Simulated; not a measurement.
# Simulated STM of Fe(100)-(3x1)-Bi, hollow site, part 2 of 3

What would an STM show on Fe(100)-(3x1)-Bi, hollow site at several biases?

Plane-wave DFT, PBE, built-in PAW (the session's first sound run).

So far, work function, upper face (eV): step 2 (relaxation) 3.91.

## 3. Images and spectra

This step: plane-wave DFT, PBE, built-in PAW; Tersoff-Hamann images.

In the Tersoff-Hamann model the current follows the density of the states between the Fermi level and the bias, at the tip's place. That density is a faint tail, so the mesh is dense, empty bands are added and converged tightly, and narrow windows give the spectrum.

File input.yaml:

```yaml
crystal:
  lattice:
    - [8.61, 0.0, 0.0]
    - [0.0, 2.87, 0.0]
    - [0.0, 0.0, 24.7487682793]
  atoms:
    - { symbol: Fe, position: [1.7e-09, 0.0, 0.3434514358], spin: 2.5 }
    - { symbol: Fe, position: [0.3333333317, 0.0, 0.3434514358], spin: 2.5 }
    - { symbol: Fe, position: [0.6666666667, 0.0, 0.3434514358], spin: 2.5 }
    - { symbol: Fe, position: [0.1666666667, 0.5, 0.4014341194], spin: 2.5 }
    - { symbol: Fe, position: [0.5000000017, 0.5, 0.4014341194], spin: 2.5 }
    - { symbol: Fe, position: [0.8333333317, 0.5, 0.4014341194], spin: 2.5 }
    - { symbol: Fe, position: [0.0016780071, 0.0, 0.459590453], spin: 2.5 }
    - { symbol: Fe, position: [0.3316553263, 0.0, 0.459590453], spin: 2.5 }
    - { symbol: Fe, position: [0.6666666667, 0.0, 0.4576123937], spin: 2.5 }
    - { symbol: Fe, position: [0.1666666667, 0.5, 0.5197852459], spin: 2.5 }
    - { symbol: Fe, position: [0.5034099885, 0.5, 0.5150872488], spin: 2.5 }
    - { symbol: Fe, position: [0.8299233448, 0.5, 0.5150872488], spin: 2.5 }
    - { symbol: Fe, position: [-0.0226892594, 0.0, 0.5726266277], spin: 2.5 }
    - { symbol: Fe, position: [0.3560225928, 0.0, 0.5726266277], spin: 2.5 }
    - { symbol: Fe, position: [0.6666666667, 0.0, 0.5722686042], spin: 2.5 }
    - { symbol: Bi, position: [0.1666666667, 0.5, 0.6453843503] }
magnetization:
  spin_polarized: true
kpoints:
  mp_grid: { grid: [8, 20, 1] }
hamiltonian:
  xc: pbe
scf:
  occupations: { method: fermi_dirac, width: 0.05 }
  convergence: { dr2_threshold: 1.0e-09 }
  n_extra_bands: 31
efield:
  axis: 3
  dipole_correction: true
  ramp_position: 0.97
  ramp_width: 0.06
output:
  band_densities:
    - { e_range: [-0.3, 0] }
    - { e_range: [-1.0, 0] }
    - { e_range: [-2.0, 0] }
    - { e_range: [0, 0.3] }
    - { e_range: [0, 1.0] }
    - { e_range: [0, 2.0] }
    - { e_range: [-2.0, -1.8] }
    - { e_range: [-1.8, -1.6] }
    - { e_range: [-1.6, -1.4] }
    - { e_range: [-1.4, -1.2] }
    - { e_range: [-1.2, -1.0] }
    - { e_range: [-1.0, -0.8] }
    - { e_range: [-0.8, -0.6] }
    - { e_range: [-0.6, -0.4] }
    - { e_range: [-0.4, -0.2] }
    - { e_range: [-0.2, 0.0] }
    - { e_range: [0.0, 0.2] }
    - { e_range: [0.2, 0.4] }
    - { e_range: [0.4, 0.6] }
    - { e_range: [0.6, 0.8] }
    - { e_range: [0.8, 1.0] }
    - { e_range: [1.0, 1.2] }
    - { e_range: [1.2, 1.4] }
    - { e_range: [1.4, 1.6] }
    - { e_range: [1.6, 1.8] }
    - { e_range: [1.8, 2.0] }
  band_residual_tolerance: 0.0001
  dos: { projected: true, e_range: [-5, 4] }
  write_potential: true
  write_density: true
  volumetric_format: npy
```

On the command line:

```console
$ dft run input.yaml --threads 4 --pin off --max-ram 12288MiB --backend cpu --events-out ev --progress --plain --runs-dir out
```

Numbers of over 12 decimals in the logs are rounded to 6 here.

Output:

```text
Warning: the band count 159 (scf.n_extra_bands) hosts the net moment |M| = 37.5000 μB (N_el = 255) but caps the reachable moment at 2·n_bands − N_el = 63.0000 μB, below the 176 bands that the automatic rule leaves for it — a moment growing past the seed, or the majority channel's smearing tail, pins there with fewer empty majority states than that count leaves; raise or omit scf.n_extra_bands unless the cap is intended
[...]
Crystal: 16 atoms, lattice volume = 611.559 Å³
Basis set: ecut = 420 eV, 11967 PW (Γ)
Bands: 159, of which v1, the nominal top of the filled ones, is band 128 counted from 1 (127 counted from 0)
Symmetry: 4 space group operations
k-points: 55 of 160
[...]
Starting moments: Σ|m| = 37.5 μB on 15 of 16 sites
[...]
SCF iter   1: F=—  HF=-79593.874009 eV  |F-HF|=—  |Δ(HF+E_count)|=         —  Δρ=4.98e-2 (↑2.83e-2 ↓4.98e-2)  dr2=5.41e1  dr2_m=7.34e0  M=39.006 μB ∫|m|=39.598 μB  β_m=1.00  ethr=3.10e-3  p=-0.000 e·Å  D=-1.01e-6 V/Å  ΔV_dip=0.00 eV  dr2_dipole=6.69e-1  V_vac-E_F(+/−)=7.10/7.10 eV  ⟨swp⟩=8.2  Hψ=86120  notcnv=0  defer=31
[...]
SCF iter  17: F=-79596.959114 eV  HF=-79596.959114 eV  |F-HF|=4.07e-10  |Δ(HF+E_count)|=  7.13e-10  Δρ=1.89e-7 (↑1.89e-7 ↓1.49e-7)  dr2=4.33e-10  dr2_m=3.07e-11  M=39.080 μB ∫|m|=41.029 μB  ethr=1.00e-12  p=-0.012 e·Å  D=-3.41e-3 V/Å  ΔV_dip=0.08 eV  dr2_dipole=1.09e-12  V_vac-E_F(+/−)=3.90/3.82 eV  ⟨swp⟩=12.5  Hψ=78377  notcnv=0
SCF 1 converged in 17 iterations: F = -79596.959114 eV  dr2 = 4.33e-10
[...]
NSCF: frozen V_eff on 55 k-points
efield: sawtooth ramp at fractional position 0.9700 (kept from the solve that this one continues, or follows in the run), width 0.0600; the density the first Hamiltonian is built on has a dipole p = -0.012 e·Å; the dipole correction subtracts the counter field D = -3.41e-3 V/Å, which shifts the + side's vacuum level by +0.08 eV against the − side's; the planar-averaged density in the ramp window peaks in size at 1.9e-5 e/Å³
SCF converged after 17 iterations
Magnetization: 39.0799 μB (147.0399 up, 107.9601 down)
Absolute magnetization: 41.0334 μB (∫|ρ↑−ρ↓|, with the PAW one-centre terms)
[...]
Per-site moments (μB) at R_I (Å): [(2.983893, 1.025266), (2.983893, 1.025266), (2.981517, 1.025266), (2.408592, 1.022865), (2.411795, 1.014742), (2.411795, 1.014742), (2.530185, 1.021513), (2.530185, 1.021513), (2.468582, 1.014742), (2.591527, 1.035082), (2.278040, 0.984611), (2.278040, 0.984611), (2.557247, 0.984611), (2.557247, 0.984611), (2.940719, 1.013588), (-0.062004, 1.163782)]
Free energy (F): -79596.959114 eV
[...]
Internal energy: -79596.825068 eV  (E = F + TS)
E sigma→0 (E₀):  -79596.892091 eV
Entropy (-TS):   -0.134046 eV (-8.378 meV/atom)
Fermi energy:    3.298362 eV
Dipole field:    D = -0.003409 V/Å  (p = -0.011521 e·Å, saw-weighted, corrected)
Work function:   Φ+ = 3.9004 eV   Φ− = 3.8161 eV
[...]
--- Band table (eV; the first three rows and the last of 110) ---
  k-point 0 ↑: bands = [... 124 lower, 1.8297, 1.8308, 1.8851, 1.9089, 1.9182, 1.9487, 2.0029, 2.0109, ... 27 higher]
  k-point 1 ↑: bands = [... 124 lower, 1.8370, 1.8655, 1.8971, 1.9108, 1.9209, 1.9667, 1.9928, 2.0802, ... 27 higher]
  k-point 2 ↑: bands = [... 124 lower, 1.8417, 1.8657, 1.8759, 1.9439, 1.9452, 1.9533, 2.0166, 2.0721, ... 27 higher]
  k-point 54 ↓: bands = [... 124 lower, 4.7680, 4.8112, 4.8477, 4.8732, 4.9633, 5.0132, 5.0239, 5.0339, ... 27 higher]
--- Band densities, each state counted as filled ---
  window                                       electrons  max residual (eV)  cut levels
  e_range: [-0.3, 0]                 2.056250 + 3.000000             6.9e-6           0
  e_range: [-1, 0]                 11.868750 + 11.881250             6.9e-6           0
  e_range: [-2, 0]                 34.068750 + 26.268750             7.5e-6           0
  e_range: [0, 0.3]                  1.118750 + 3.681250             9.2e-6           0
  e_range: [0, 1]                   3.087500 + 12.287500             9.2e-6           0
  e_range: [0, 2]                   5.818750 + 34.656250             9.2e-6           0
  e_range: [-2, -1.8]                3.268750 + 1.481250             2.2e-6           0
  e_range: [-1.8, -1.6]              3.831250 + 2.525000             2.2e-6           0
  e_range: [-1.6, -1.4]              3.700000 + 3.400000             2.3e-6           0
  e_range: [-1.4, -1.2]              5.293750 + 3.312500             2.2e-6           0
  e_range: [-1.2, -1]                6.106250 + 3.668750             2.2e-6           0
  e_range: [-1, -0.8]                3.881250 + 3.331250             2.2e-6           0
  e_range: [-0.8, -0.6]              2.481250 + 2.625000             2.2e-6           0
  e_range: [-0.6, -0.4]              2.231250 + 2.193750             6.6e-6           0
  e_range: [-0.4, -0.2]              2.031250 + 1.718750             6.2e-6           0
  e_range: [-0.2, 0]                 1.243750 + 2.012500             6.9e-6           0
  e_range: [0, 0.2]                  0.806250 + 2.231250             9.2e-6           0
  e_range: [0.2, 0.4]                0.612500 + 2.956250             6.5e-6           0
  e_range: [0.4, 0.6]                0.562500 + 2.256250             6.5e-6           0
  e_range: [0.6, 0.8]                0.606250 + 2.200000             5.7e-6           0
  e_range: [0.8, 1]                  0.500000 + 2.643750             6.2e-6           0
  e_range: [1, 1.2]                  0.587500 + 3.181250             6.3e-6           0
  e_range: [1.2, 1.4]                0.556250 + 4.181250             5.2e-6           0
  e_range: [1.4, 1.6]                0.631250 + 4.737500             5.9e-6           0
  e_range: [1.6, 1.8]                0.537500 + 4.162500             5.6e-6           0
  e_range: [1.8, 2]                  0.418750 + 6.106250             6.6e-6           0
```

Elapsed: 29 min, on 4 threads of Arm Neoverse V1, shared host; peak memory 9.9 GiB; 1.9 h of CPU time.

In the SCF lines HF is the Harris–Foulkes energy and dr2 the Hartree energy of the density residual, in eV; the loop may stop once dr2 is under the threshold and the program's other checks hold. Hψ counts applications of the Hamiltonian.

Numbers from this step:

| Quantity | Value |
| --- | --- |
| energy at zero smearing | -79596.8921 eV |
| total moment | 39.08 μB |
| work function, upper face | 3.900 eV |
| work function, lower face | 3.816 eV |
| dipole along the normal | -0.01152 e·Å |
| decay constant at -0.3 V | 1.095 Å⁻¹ |
| decay constant at -1 V | 1.141 Å⁻¹ |
| decay constant at -2 V | 1.198 Å⁻¹ |
| decay constant at +0.3 V | 1.078 Å⁻¹ |
| decay constant at +1 V | 1.038 Å⁻¹ |
| decay constant at +2 V | 0.8981 Å⁻¹ |
| step between the vacuum levels | 0.08437 eV |

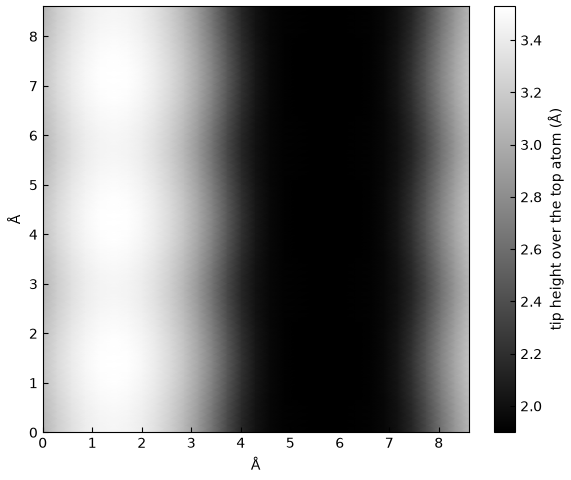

Tip height over the top atom over a1 and a2. Constant current at the density 5.136e-05 e/Å^3, sample bias +0.3 V. The cell is repeated, with its origin at the lower left corner.

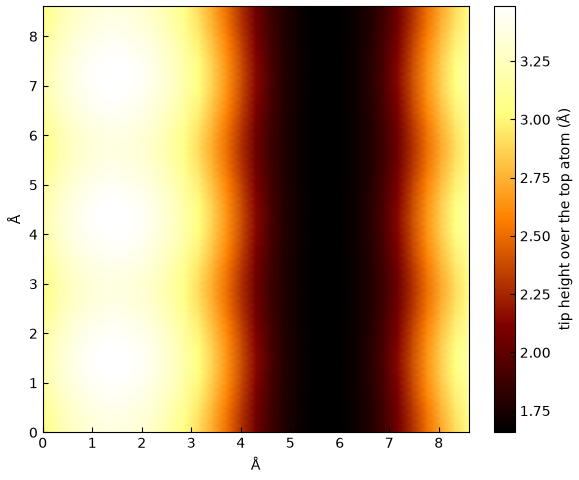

Tip height over the top atom over a1 and a2. Constant current at the density 1.070e-04 e/Å^3, sample bias -1 V. The cell is repeated, with its origin at the lower left corner.

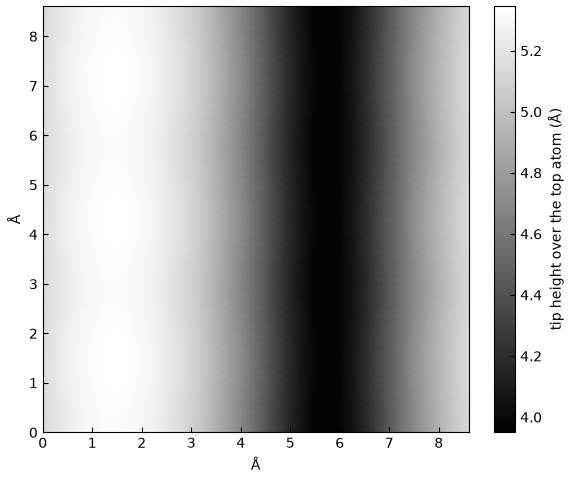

Tip height over the top atom over a1 and a2. Constant current at the density 1.750e-06 e/Å^3, sample bias -2 V. The cell is repeated, with its origin at the lower left corner.

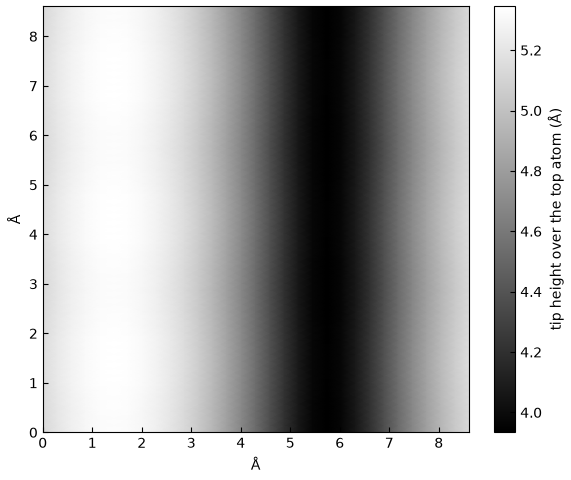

Tip height over the top atom over a1 and a2. Constant current at the density 1.788e-06 e/Å^3, sample bias -2 V, tip polarisation 0.4 along the up spin. The cell is repeated, with its origin at the lower left corner.

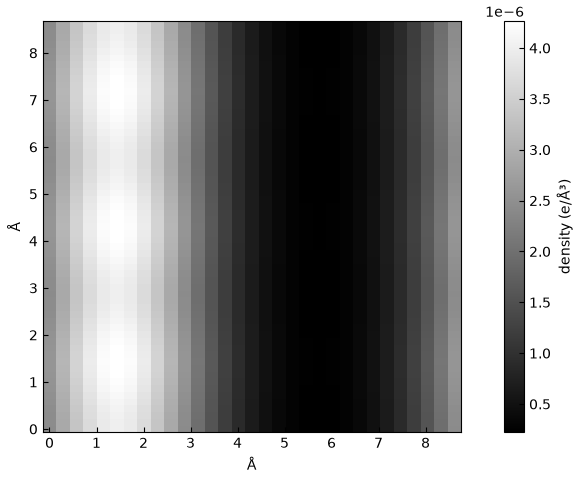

Density over a1 and a2. Constant height 5 Å over the top atom, sample bias -2 V, tip polarisation 0.4 along the up spin. The cell is repeated, with its origin at the lower left corner.

Table of local density of states 4 A over the top atom by energy, zero at the Fermi level; values in e/(Å³ eV):

```tsv
energy (eV)	mean over the cell	over Bi (atom 16)	over Fe (atom 13)
-1.90	6.5e-6	1.5e-5	9.1e-6
-1.70	7.8e-6	2.3e-5	9.6e-6
-1.50	9.3e-6	3.0e-5	1.1e-5
-1.30	8.1e-6	2.6e-5	9.8e-6
-1.10	9.1e-6	2.8e-5	1.1e-5
-0.90	6.8e-6	2.0e-5	8.6e-6
-0.70	9.7e-6	2.9e-5	1.2e-5
-0.50	9.0e-6	2.4e-5	1.2e-5
-0.30	1.6e-5	4.1e-5	2.0e-5
-0.10	1.4e-5	3.8e-5	1.9e-5
0.10	1.8e-5	4.8e-5	2.4e-5
0.30	2.6e-5	7.7e-5	3.3e-5
0.50	2.3e-5	6.7e-5	2.9e-5
0.70	2.5e-5	6.7e-5	3.1e-5
0.90	2.5e-5	6.6e-5	3.2e-5
1.10	6.4e-5	1.4e-4	8.3e-5
1.30	3.9e-5	8.9e-5	5.4e-5
1.50	7.9e-5	1.8e-4	1.1e-4
1.70	5.0e-5	1.1e-4	6.7e-5
1.90	1.3e-4	2.6e-4	1.7e-4
```

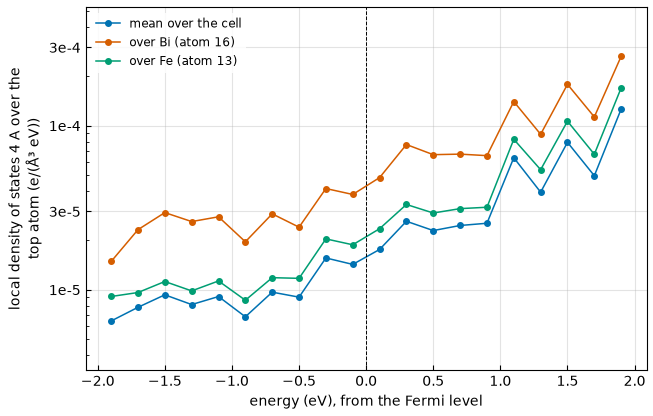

Local density of states 4 A over the top atom against energy.

The spin polarisation of the vacuum states at 4 A by energy, zero at the Fermi level:

```tsv
energy (eV)	mean over the cell	over Bi (atom 16)	over Fe (atom 13)
-1.90	-0.182	0.133	-0.282
-1.70	-0.192	-0.0692	-0.244
-1.50	0.0707	0.0993	0.0759
-1.30	0.608	0.576	0.663
-1.10	0.227	0.173	0.291
-0.90	-0.0180	-0.0792	0.0365
-0.70	0.0568	-0.0403	0.131
-0.50	0.0195	-0.0892	0.0914
-0.30	0.0875	0.0649	0.122
-0.10	-0.121	-0.226	-0.0865
0.10	0.503	0.453	0.544
0.30	-0.0289	-0.0969	0.00888
0.50	0.0823	0.0503	0.107
0.70	0.261	0.195	0.297
0.90	-0.498	-0.495	-0.525
1.10	0.467	0.469	0.477
1.30	-0.0601	-0.0291	-0.0281
1.50	0.251	0.266	0.231
1.70	-0.402	-0.298	-0.455
1.90	-0.286	-0.287	-0.304
```

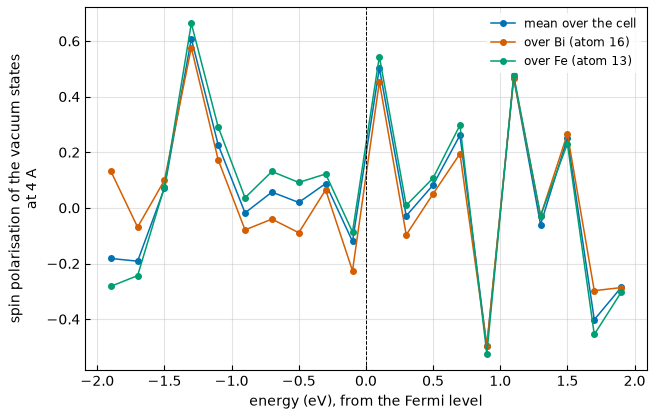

Spin polarisation of the vacuum states at 4 A against energy.

States from 0 to 0.3 eV. The planar mean of the window's density by height over the top atom:

```tsv
height over the top atom (Å)	planar mean of the window's density (e/Å³)
1.50	0.00104
1.75	6.6e-4
2.00	4.0e-4
2.25	2.4e-4
2.50	1.5e-4
2.75	8.7e-5
3.00	5.1e-5
3.25	3.0e-5
3.50	1.8e-5
3.75	1.0e-5
4.00	6.1e-6
4.25	3.5e-6
4.50	2.1e-6
4.75	1.2e-6
5.00	6.9e-7
5.25	4.0e-7
5.50	2.3e-7
5.75	1.4e-7
6.00	7.9e-8
6.25	4.6e-8
6.50	2.7e-8
6.75	1.6e-8
7.00	9.8e-9
```

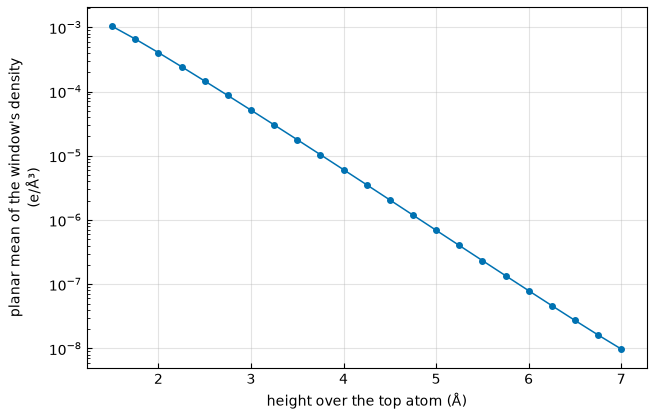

Planar mean of the window's density, plotted against height over the top atom.

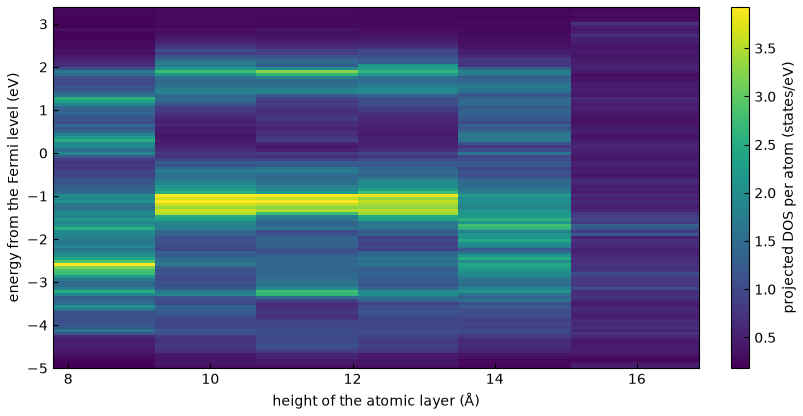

Projected DOS per atom over height of the atomic layer and energy from the Fermi level. Layers: Fe3 Fe3 Fe3 Fe3 Fe3 Bi from below.

Site moment by atom:

```tsv
atom	site moment (μB)
Fe1	2.98
Fe2	2.98
Fe3	2.98
Fe4	2.41
Fe5	2.41
Fe6	2.41
Fe7	2.53
Fe8	2.53
Fe9	2.47
Fe10	2.59
Fe11	2.28
Fe12	2.28
Fe13	2.56
Fe14	2.56
Fe15	2.94
Bi16	-0.06
```

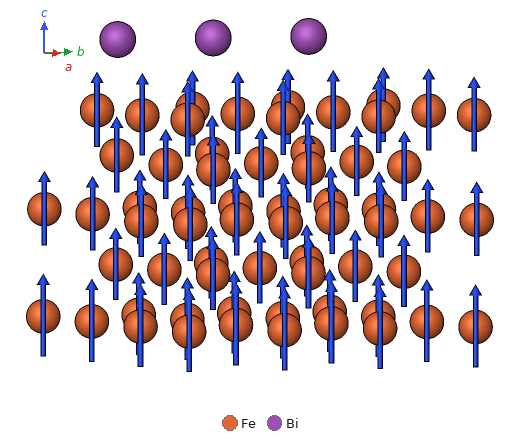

Site moment as arrows, the longest 2.98 μB. Up and down stand for the sign. Arrows give size and sign along the axis of quantisation, drawn up and down the page. 1×3×1 cells are drawn. Some periodic images of atoms are drawn too.

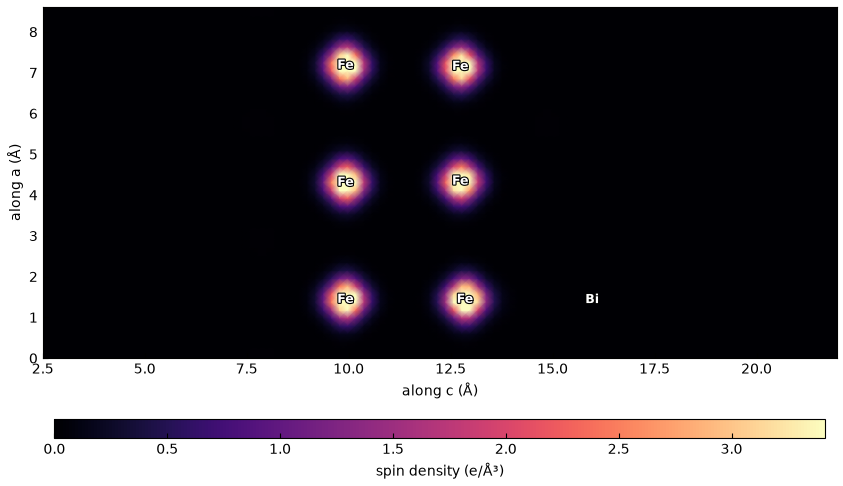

Spin density in the ca plane at fractional y = 0.500, with atoms of Fe and Bi within 0.2 Å of it. The far vacuum is left out of the map.

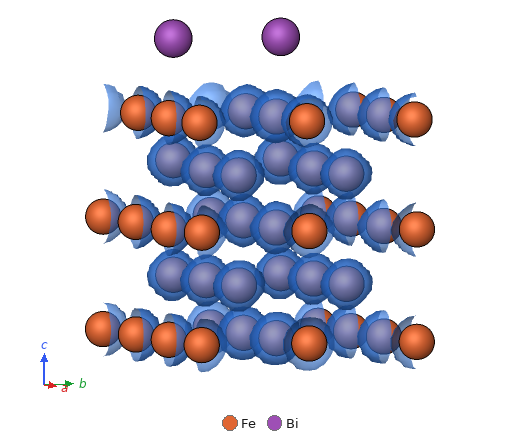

Surface of spin density = 0.63 e/Å³, which holds about 70 % of the integral of its size. 1×2×1 cells are drawn.

(Continued in part 3 of 3.)

[Logs are printed without paths, hosts, clocks, repeated set-up lines and the standing remarks that a program may print on its own settings, such as how far it seeks lower states.]

[Hosts, paths, dates, database ids (printed as entryN), source tags and the programs' standing remarks are cut or masked in the printed files.]
